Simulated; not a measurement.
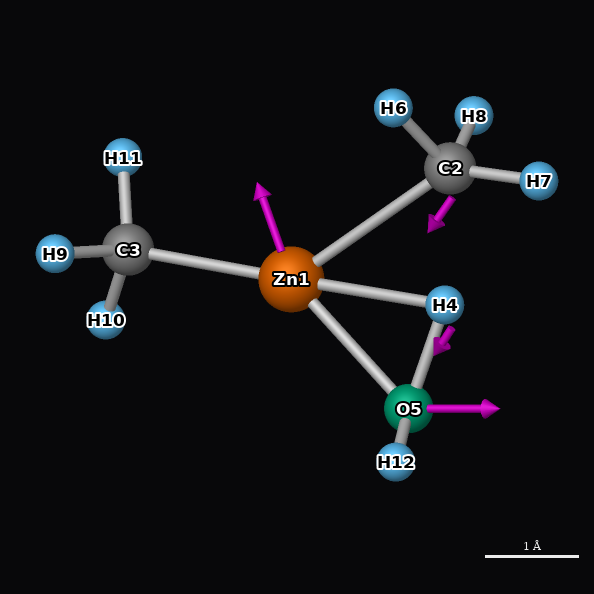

Arrows show the forces on the atoms, 2 Å of arrow for 1 eV/Å; forces under a tenth of the largest aren't drawn. Level of theory: PBE0-D4/def2-SVP.

**Which bond do the forces act along most?**

Zn1–O5, now 1.957 Å: the forces push its atoms apart, so a first step downhill lengthens it.

List the force components in the frame of the picture (x right, y up, z towards the viewer), in eV/Å.

```csv
atom,Fx,Fy,Fz
Zn1,−0.13,0.38,−0.04
C2,−0.13,−0.19,−0.06
C3,0.00,0.00,0.00
H4,−0.10,−0.15,−0.08
O5,0.39,0.00,0.20
H6,0.00,−0.01,0.00
H7,0.00,−0.01,−0.01
H8,0.00,0.00,0.00
H9,0.00,0.00,0.00
H10,0.00,0.00,0.00
H11,0.00,0.00,0.00
H12,−0.02,−0.01,−0.01
```

Timing: the PBE0-D4/def2-SVP run behind this (12 atoms in its input) took 52 s on 8 threads of Arm Neoverse V1. The host was shared with other jobs. The program was a development build.
